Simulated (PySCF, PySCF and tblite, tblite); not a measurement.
# PhCH2CHF2 (C8H8F2): conformers and averaged spectra

Which conformers does PhCH2CHF2 (C8H8F2) (`FC(F)Cc1ccccc1`) populate, and what do their averaged NMR parameters look like?

Programs: PySCF 2.14.0 with density-fitted response routines of our own, and tblite 0.8.0. All values are computed, except where a source is named. Atoms count from 0 throughout.

## 1. The molecule as given

18 atoms, charge 0, multiplicity 1; geometry from: MMFF94s geometry.

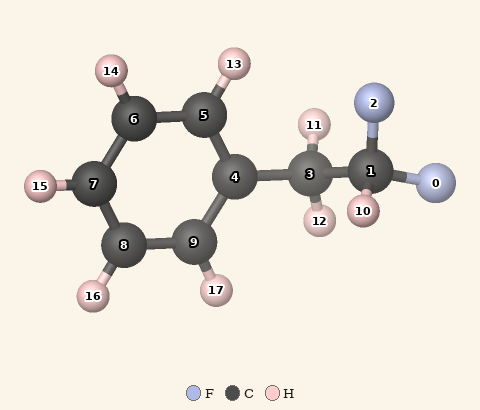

The starting geometry (fluorine light blue, carbon dark grey, hydrogen pink), atoms numbered.

## 2. GFN2-xTB relaxation, conformer 1

The job: settings as JSON, then the geometry in Å.

```
{"job": {"xc": "GFN2-xTB", "basis": "xTB", "kind": "relax"}, "charge": 0, "multiplicity": 1}
F     -3.685900     0.416500     0.634900
C     -2.406200     0.044600     0.805100
F     -2.430300    -1.264300     1.207700
C     -1.658200     0.178200    -0.512400
C     -0.162000     0.063700    -0.332700
C      0.432000    -1.171200    -0.059800
C      1.820100    -1.263800     0.103100
C      2.623300    -0.125900    -0.006100
C      2.038300     1.099800    -0.291000
C      0.646500     1.201100    -0.451700
H     -1.972800     0.639800     1.618600
H     -1.999800    -0.608100    -1.200000
H     -1.920200     1.130600    -0.960200
H     -0.167500    -2.069100     0.036300
H      2.270600    -2.221100     0.328100
H      3.691200    -0.205700     0.128700
H      2.657600     1.992100    -0.382400
H      0.214300     2.168900    -0.677800
```

Run with:

```sh
$ OMP_NUM_THREADS=1 python ens_run.py task.json out
```

This one command runs the whole study; its stages follow in the order run.

The log of the run:

```text
step      E/eV     max force
  0    -834.45051    0.803
  1    -834.47948    0.354
  2    -834.49053    0.234
  3    -834.49602    0.139
  4    -834.49718    0.078
  5    -834.49784    0.057
  6    -834.49829    0.065
  7    -834.49870    0.043
  8    -834.49897    0.044
  9    -834.49916    0.028
 10    -834.49916    0.028
 11    -834.49924    0.023
 12    -834.49941    0.031
 13    -834.49947    0.026
 14    -834.49958    0.029
 15    -834.49969    0.030
 16    -834.49983    0.027
 17    -834.49998    0.031
 18    -834.50015    0.031
 19    -834.50033    0.036
 20    -834.50048    0.031
 21    -834.50058    0.026
 22    -834.50066    0.021
 23    -834.50074    0.020
 24    -834.50083    0.025
 25    -834.50093    0.023
 26    -834.50102    0.023
 27    -834.50110    0.019
 28    -834.50116    0.027
 29    -834.50124    0.030
 30    -834.50133    0.026
 31    -834.50143    0.023
 32    -834.50152    0.021
 33    -834.50161    0.022
 34    -834.50172    0.028
 35    -834.50186    0.032
 36    -834.50200    0.028
 37    -834.50213    0.023
 38    -834.50222    0.024
 39    -834.50230    0.020
 40    -834.50236    0.014
 41    -834.50240    0.012
 42    -834.50242    0.012
 43    -834.50245    0.017
 44    -834.50248    0.019
 45    -834.50253    0.016
 46    -834.50258    0.016
 47    -834.50263    0.018
 48    -834.50269    0.022
 49    -834.50277    0.029
 50    -834.50287    0.027
 51    -834.50296    0.019
 52    -834.50304    0.020
 53    -834.50313    0.027
 54    -834.50325    0.034
 55    -834.50343    0.044
 56    -834.50364    0.045
 57    -834.50385    0.033
 58    -834.50404    0.032
 59    -834.50420    0.028
 60    -834.50435    0.027
 61    -834.50450    0.027
 62    -834.50468    0.029
 63    -834.50489    0.040
 64    -834.50482    0.070
 65    -834.50527    0.043
 66    -834.50548    0.052
 67    -834.50622    0.036
 68    -834.50640    0.030
 69    -834.50657    0.020
 70    -834.50664    0.018
 71    -834.50672    0.026
 72    -834.50680    0.020
 73    -834.50687    0.017
 74    -834.50692    0.013
 75    -834.50695    0.015
 76    -834.50698    0.010
 77    -834.50699    0.007
 78    -834.50700    0.007
 79    -834.50701    0.009
 80    -834.50701    0.008
 81    -834.50702    0.007
 82    -834.50703    0.006
 83    -834.50703    0.006
 84    -834.50704    0.006
 85    -834.50705    0.007
 86    -834.50706    0.008
 87    -834.50707    0.008
 88    -834.50709    0.009
 89    -834.50711    0.012
 90    -834.50715    0.013
 91    -834.50718    0.011
 92    -834.50720    0.011
 93    -834.50722    0.010
 94    -834.50724    0.008
 95    -834.50726    0.009
 96    -834.50728    0.008
 97    -834.50729    0.007
 98    -834.50730    0.006
 99    -834.50731    0.005
100    -834.50731    0.004
101    -834.50732    0.004
```

Hardware: 1 thread of AMD EPYC 7B13, shared host.

Relaxing gained 0.057 eV and moved the atoms by 0.22 Å on average (rms).

GFN2-xTB relaxation, conformer 2:

The job: settings as JSON, then the geometry in Å.

```
{"job": {"xc": "GFN2-xTB", "basis": "xTB", "kind": "relax"}, "charge": 0, "multiplicity": 1}
F     -2.448000     1.332300    -0.542000
C     -2.484500    -0.008400    -0.690100
F     -2.056400    -0.301900    -1.935800
C     -1.587100    -0.675800     0.344300
C     -0.139100    -0.264500     0.274000
C      0.753100    -0.962000    -0.556800
C      2.095500    -0.565200    -0.641300
C      2.553600     0.532700     0.098100
C      1.668100     1.231800     0.907100
C      0.321700     0.842700     0.995400
H     -3.518600    -0.349800    -0.580300
H     -1.963700    -0.460500     1.360600
H     -1.650300    -1.770700     0.243700
H      0.423700    -1.813300    -1.143600
H      2.778600    -1.106000    -1.276300
H      3.584700     0.836800     0.037600
H      2.014300     2.099100     1.472800
H     -0.354300     1.408900     1.621000
```

The log of the run:

```text
step      E/eV     max force
  0    -834.38168    1.180
  1    -834.43262    0.524
  2    -834.45142    0.290
  3    -834.46041    0.136
  4    -834.46196    0.084
  5    -834.46282    0.063
  6    -834.46342    0.072
  7    -834.46396    0.060
  8    -834.46432    0.051
  9    -834.46457    0.032
 10    -834.46457    0.032
 11    -834.46469    0.027
 12    -834.46498    0.032
 13    -834.46508    0.032
 14    -834.46530    0.043
 15    -834.46553    0.046
 16    -834.46584    0.054
 17    -834.46616    0.048
 18    -834.46652    0.044
 19    -834.46687    0.041
 20    -834.46718    0.048
 21    -834.46742    0.043
 22    -834.46761    0.032
 23    -834.46778    0.034
 24    -834.46797    0.041
 25    -834.46815    0.032
 26    -834.46830    0.028
 27    -834.46843    0.031
 28    -834.46855    0.031
 29    -834.46868    0.025
 30    -834.46879    0.024
 31    -834.46888    0.025
 32    -834.46895    0.023
 33    -834.46902    0.024
 34    -834.46911    0.023
 35    -834.46919    0.023
 36    -834.46927    0.020
 37    -834.46934    0.024
 38    -834.46941    0.020
 39    -834.46946    0.014
 40    -834.46948    0.009
 41    -834.46949    0.006
 42    -834.46949    0.006
 43    -834.46950    0.006
 44    -834.46950    0.005
 45    -834.46951    0.005
 46    -834.46951    0.004
```

Relaxing gained 0.088 eV and moved the atoms by 0.06 Å on average (rms).

## 3. Shieldings, conformer 1: PBE0/pcSseg-1

The job: settings as JSON, then the geometry in Å.

```
{"job": {"xc": "PBE0", "basis": "pcSseg-1", "kind": "nmr", "pop": true}, "charge": 0, "multiplicity": 1}
F     -3.673718     0.412836     0.638300
C     -2.343530     0.189691     0.793149
F     -2.238681    -0.966910     1.490417
C     -1.653493     0.078734    -0.560936
C     -0.161641     0.001528    -0.380103
C      0.462176    -1.225761    -0.200928
C      1.829602    -1.293124    -0.000597
C      2.586559    -0.134397     0.021736
C      1.970844     1.093057    -0.153892
C      0.602908     1.160748    -0.350335
H     -1.938679     0.996683     1.423555
H     -2.033351    -0.814552    -1.060516
H     -1.932072     0.957959    -1.144010
H     -0.126462    -2.130950    -0.214758
H      2.304335    -2.252874     0.138024
H      3.653912    -0.187093     0.175562
H      2.556889     1.999967    -0.138250
H      0.125643     2.120776    -0.488075
```

The log of the run:

```text
coarse grid: 15824 points
cycle   1  E = -508.5771094143  dE =  1.662e+00  |g| = 7.205e-01  |ddm| = 4.037e+00
cycle   2  E = -508.5125548702  dE =  6.455e-02  |g| = 9.930e-01  |ddm| = 1.270e+00
cycle   3  E = -508.6736223270  dE = -1.611e-01  |g| = 8.072e-02  |ddm| = 6.560e-01
cycle   4  E = -508.6747056864  dE = -1.083e-03  |g| = 4.113e-02  |ddm| = 1.110e-01
cycle   5  E = -508.6750819543  dE = -3.763e-04  |g| = 1.493e-02  |ddm| = 5.602e-02
cycle   6  E = -508.6751401126  dE = -5.816e-05  |g| = 3.320e-03  |ddm| = 1.652e-02
cycle   7  E = -508.6751427683  dE = -2.656e-06  |g| = 5.550e-04  |ddm| = 3.014e-03
final grid: 155848 points
cycle   8  E = -508.7480507409  dE = -5.896e-05  |g| = 8.743e-03  |ddm| = 4.777e-02
cycle   9  E = -508.7480450693  dE =  5.672e-06  |g| = 1.078e-02  |ddm| = 1.878e-02
cycle  10  E = -508.7480686844  dE = -2.362e-05  |g| = 1.217e-03  |ddm| = 9.537e-03
cycle  11  E = -508.7480689384  dE = -2.540e-07  |g| = 3.198e-04  |ddm| = 1.196e-03
cycle  12  E = -508.7480689561  dE = -1.777e-08  |g| = 1.407e-04  |ddm| = 3.647e-04
cycle  13  E = -508.7480689612  dE = -5.033e-09  |g| = 3.617e-05  |ddm| = 1.695e-04
cycle  14  E = -508.7480689615  dE = -3.295e-10  |g| = 7.531e-06  |ddm| = 4.201e-05
converged SCF energy = -508.7480689615

GIAO shielding tensors (ppm)
atom      isotropic    diamagn.    paramagn.     s11        s22        s33       span
  0 F      298.476     467.398    -168.921    200.021    332.494    362.915    162.893
  1 C       62.076     244.039    -181.963     45.720     64.452     76.058     30.338
  2 F      310.315     474.532    -164.217    226.010    330.181    374.755    148.746
  3 C      139.874     246.968    -107.094    128.249    134.171    157.204     28.955
  4 C       47.483     262.518    -215.034    -56.571     22.127    176.893    233.464
  5 C       49.865     250.950    -201.085    -58.821     41.284    167.132    225.954
  6 C       52.158     253.921    -201.763    -59.209     37.838    177.844    237.052
  7 C       53.851     253.888    -200.037    -56.637     38.368    179.822    236.459
  8 C       52.508     253.708    -201.200    -58.579     38.523    177.580    236.159
  9 C       52.624     251.605    -198.982    -53.763     46.335    165.299    219.062
 10 H       25.780      29.124      -3.345     22.968     26.183     28.188      5.220
 11 H       28.501      29.866      -1.365     25.286     28.174     32.043      6.757
 12 H       28.684      30.282      -1.598     24.211     28.926     32.913      8.702
 13 H       24.028      33.037      -9.010     20.295     22.696     29.093      8.798
 14 H       24.018      30.304      -6.285     20.605     24.363     27.087      6.482
 15 H       24.092      29.578      -5.486     20.763     24.808     26.705      5.941
 16 H       24.029      30.219      -6.190     20.599     24.474     27.013      6.413
 17 H       24.207      33.099      -8.892     20.436     23.216     28.970      8.534
```

Run time: 30 s. Hardware: 1 thread of AMD EPYC 7B13, shared host; peak memory 1 GiB.

In short: HOMO -7.40 eV, LUMO -0.43 eV; dipole 2.15 D.

## 4. Shieldings, conformer 2: PBE0/pcSseg-1

The job: settings as JSON, then the geometry in Å.

```
{"job": {"xc": "PBE0", "basis": "pcSseg-1", "kind": "nmr", "pop": false}, "charge": 0, "multiplicity": 1}
F     -2.356343     1.338641    -0.535500
C     -2.416979    -0.007805    -0.671882
F     -1.967488    -0.284019    -1.919630
C     -1.573613    -0.710610     0.389183
C     -0.130646    -0.285605     0.297523
C      0.749846    -0.968329    -0.530741
C      2.065218    -0.554569    -0.643822
C      2.511168     0.545906     0.067874
C      1.636084     1.233350     0.891262
C      0.320475     0.820528     1.004854
H     -3.480974    -0.294697    -0.634593
H     -1.991436    -0.453682     1.363800
H     -1.671465    -1.785196     0.227497
H      0.402406    -1.823407    -1.092379
H      2.742362    -1.091587    -1.291333
H      3.537899     0.868830    -0.021028
H      1.977243     2.095560     1.444860
H     -0.362515     1.363007     1.642399
```

The log of the run:

```text
coarse grid: 15824 points
cycle   1  E = -508.5746379269  dE =  1.666e+00  |g| = 7.257e-01  |ddm| = 4.039e+00
cycle   2  E = -508.5066620208  dE =  6.798e-02  |g| = 1.007e+00  |ddm| = 1.304e+00
cycle   3  E = -508.6739918474  dE = -1.673e-01  |g| = 7.542e-02  |ddm| = 6.760e-01
cycle   4  E = -508.6749385122  dE = -9.467e-04  |g| = 3.714e-02  |ddm| = 9.780e-02
cycle   5  E = -508.6752358021  dE = -2.973e-04  |g| = 1.219e-02  |ddm| = 4.891e-02
cycle   6  E = -508.6752719318  dE = -3.613e-05  |g| = 4.105e-03  |ddm| = 1.529e-02
cycle   7  E = -508.6752763264  dE = -4.395e-06  |g| = 4.257e-04  |ddm| = 3.683e-03
final grid: 155848 points
cycle   8  E = -508.7470234387  dE = -5.391e-05  |g| = 8.853e-03  |ddm| = 4.685e-02
cycle   9  E = -508.7470179061  dE =  5.533e-06  |g| = 1.081e-02  |ddm| = 1.905e-02
cycle  10  E = -508.7470419504  dE = -2.404e-05  |g| = 1.205e-03  |ddm| = 9.607e-03
cycle  11  E = -508.7470422108  dE = -2.603e-07  |g| = 3.251e-04  |ddm| = 1.218e-03
cycle  12  E = -508.7470422305  dE = -1.975e-08  |g| = 1.416e-04  |ddm| = 3.758e-04
cycle  13  E = -508.7470422355  dE = -5.008e-09  |g| = 3.578e-05  |ddm| = 1.688e-04
cycle  14  E = -508.7470422358  dE = -3.165e-10  |g| = 6.564e-06  |ddm| = 4.089e-05
converged SCF energy = -508.7470422358

GIAO shielding tensors (ppm)
atom      isotropic    diamagn.    paramagn.     s11        s22        s33       span
  0 F      308.950     476.039    -167.089    204.878    319.746    402.225    197.347
  1 C       66.794     231.790    -164.997     45.294     67.879     87.208     41.914
  2 F      308.993     476.033    -167.040    204.893    319.782    402.304    197.410
  3 C      140.727     248.706    -107.979    129.985    136.967    155.228     25.243
  4 C       50.194     261.633    -211.439    -56.302     29.656    177.228    233.529
  5 C       49.872     250.759    -200.887    -58.911     42.728    165.799    224.710
  6 C       53.228     253.838    -200.610    -57.720     39.815    177.588    235.308
  7 C       54.004     253.852    -199.847    -56.848     39.143    179.719    236.567
  8 C       53.222     253.847    -200.626    -57.745     39.835    177.574    235.319
  9 C       49.874     250.760    -200.886    -58.906     42.809    165.719    224.625
 10 H       25.376      25.514      -0.138     22.310     24.203     29.616      7.306
 11 H       28.688      30.520      -1.832     25.057     27.704     33.304      8.247
 12 H       28.685      30.511      -1.825     25.062     27.691     33.303      8.240
 13 H       24.093      32.924      -8.832     20.458     22.782     29.037      8.579
 14 H       24.063      30.269      -6.206     20.639     24.503     27.046      6.407
 15 H       24.094      29.624      -5.530     20.742     24.842     26.697      5.955
 16 H       24.062      30.268      -6.206     20.639     24.503     27.043      6.403
 17 H       24.096      32.928      -8.831     20.461     22.791     29.036      8.575
```

It took 29 s on 1 thread of AMD EPYC 7B13, shared host; peak memory 1 GiB.

Key values: HOMO -7.23 eV, LUMO -0.28 eV; dipole 1.93 D.

## 5. Couplings, conformer 1: B3LYP/pcJ-1+6-31G*

The job: settings as JSON, then the geometry in Å.

```
{"job": {"xc": "B3LYP", "basis": {"default": "6-31G*", "H": "pcJ-1", "F": "pcJ-1"}, "nuclei": ["H", "F", "P", "Si", "B"], "kind": "j"}, "charge": 0, "multiplicity": 1}
F     -3.673718     0.412836     0.638300
C     -2.343530     0.189691     0.793149
F     -2.238681    -0.966910     1.490417
C     -1.653493     0.078734    -0.560936
C     -0.161641     0.001528    -0.380103
C      0.462176    -1.225761    -0.200928
C      1.829602    -1.293124    -0.000597
C      2.586559    -0.134397     0.021736
C      1.970844     1.093057    -0.153892
C      0.602908     1.160748    -0.350335
H     -1.938679     0.996683     1.423555
H     -2.033351    -0.814552    -1.060516
H     -1.932072     0.957959    -1.144010
H     -0.126462    -2.130950    -0.214758
H      2.304335    -2.252874     0.138024
H      3.653912    -0.187093     0.175562
H      2.556889     1.999967    -0.138250
H      0.125643     2.120776    -0.488075
```

The log of the run:

```text
coarse grid: 15824 points
cycle   1  E = -509.2974863758  dE =  1.578e+00  |g| = 7.852e-01  |ddm| = 4.009e+00
cycle   2  E = -509.2051147335  dE =  9.237e-02  |g| = 1.127e+00  |ddm| = 1.278e+00
cycle   3  E = -509.4118871997  dE = -2.068e-01  |g| = 1.036e-01  |ddm| = 7.294e-01
cycle   4  E = -509.4138568615  dE = -1.970e-03  |g| = 4.668e-02  |ddm| = 1.363e-01
cycle   5  E = -509.4143259568  dE = -4.691e-04  |g| = 1.871e-02  |ddm| = 6.183e-02
cycle   6  E = -509.4144210777  dE = -9.512e-05  |g| = 4.014e-03  |ddm| = 2.142e-02
cycle   7  E = -509.4144250678  dE = -3.990e-06  |g| = 7.678e-04  |ddm| = 3.988e-03
final grid: 155848 points
cycle   8  E = -509.3695788267  dE = -1.163e-04  |g| = 8.675e-03  |ddm| = 3.445e-02
cycle   9  E = -509.3695699829  dE =  8.844e-06  |g| = 1.155e-02  |ddm| = 1.559e-02
cycle  10  E = -509.3695945012  dE = -2.452e-05  |g| = 1.192e-03  |ddm| = 8.496e-03
cycle  11  E = -509.3695947522  dE = -2.510e-07  |g| = 3.363e-04  |ddm| = 1.190e-03
cycle  12  E = -509.3695947724  dE = -2.018e-08  |g| = 1.479e-04  |ddm| = 3.946e-04
cycle  13  E = -509.3695947782  dE = -5.837e-09  |g| = 3.776e-05  |ddm| = 1.833e-04
cycle  14  E = -509.3695947786  dE = -3.853e-10  |g| = 7.459e-06  |ddm| = 4.405e-05
converged SCF energy = -509.3695947786

Indirect spin-spin couplings (Hz)
  i      j    bonds     total        FC       PSO       DSO        SD
  0 F    2 F    2    255.486    51.479   118.360    -0.537    86.185
  0 F   10 H    2     62.582    66.039     0.955    -0.852    -3.560
  0 F   11 H    3      4.697     4.946     0.130    -0.077    -0.301
  0 F   12 H    3      3.900     2.981     1.159     0.255    -0.494
  0 F   13 H    5      0.466     0.550     0.637    -0.649    -0.072
  0 F   15 H    7     -0.317    -0.158     0.566    -0.781     0.056
  0 F   17 H    5      0.308     0.148     0.505    -0.248    -0.097
  2 F   10 H    2     63.307    66.659     0.975    -0.728    -3.598
  2 F   11 H    3     17.802    17.757     0.218     0.309    -0.482
  2 F   12 H    3     31.716    33.947    -0.138    -1.961    -0.133
  2 F   13 H    5      1.978     1.894    -1.154     1.176     0.062
  2 F   14 H    6     -0.271    -0.171     0.152    -0.249    -0.002
  2 F   16 H    6     -0.357    -0.218     0.594    -0.705    -0.027
  2 F   17 H    5      0.200     0.138     0.851    -0.703    -0.086
 10 H   11 H    3      8.654     9.544     1.745    -2.635         -
 10 H   12 H    3      1.146     1.189     0.159    -0.202         -
 10 H   13 H    5     -0.186     0.039     0.589    -0.815         -
 10 H   14 H    6     -0.279    -0.026     0.475    -0.729         -
 10 H   15 H    7     -0.185     0.038     0.345    -0.568         -
 10 H   17 H    5      0.426     0.018    -0.990     1.397         -
 11 H   12 H    2    -13.675   -13.409     1.457    -1.724         -
 11 H   15 H    6     -0.689    -0.315     0.694    -1.068         -
 11 H   17 H    4     -0.689    -0.279     0.898    -1.307         -
 12 H   13 H    4     -0.739    -0.317     0.924    -1.347         -
 12 H   15 H    6     -0.724    -0.350     0.699    -1.073         -
 13 H   14 H    3      8.696     8.870     0.045    -0.218         -
 13 H   15 H    4      0.395     1.040     1.145    -1.790         -
 13 H   17 H    4      1.097     1.769     1.204    -1.876         -
 14 H   15 H    3      8.469     8.694     0.204    -0.429         -
 14 H   16 H    4      0.481     1.149     1.206    -1.873         -
 15 H   16 H    3      8.490     8.716     0.205    -0.431         -
 15 H   17 H    4      0.365     1.014     1.164    -1.812         -
 16 H   17 H    3      8.597     8.784     0.082    -0.269         -
```

It took 51 s on 1 thread of AMD EPYC 7B13, shared host; peak memory 1.1 GiB.

Key values: HOMO -6.88 eV, LUMO -0.23 eV; dipole 2.35 D.

[end of part 1 of 2]
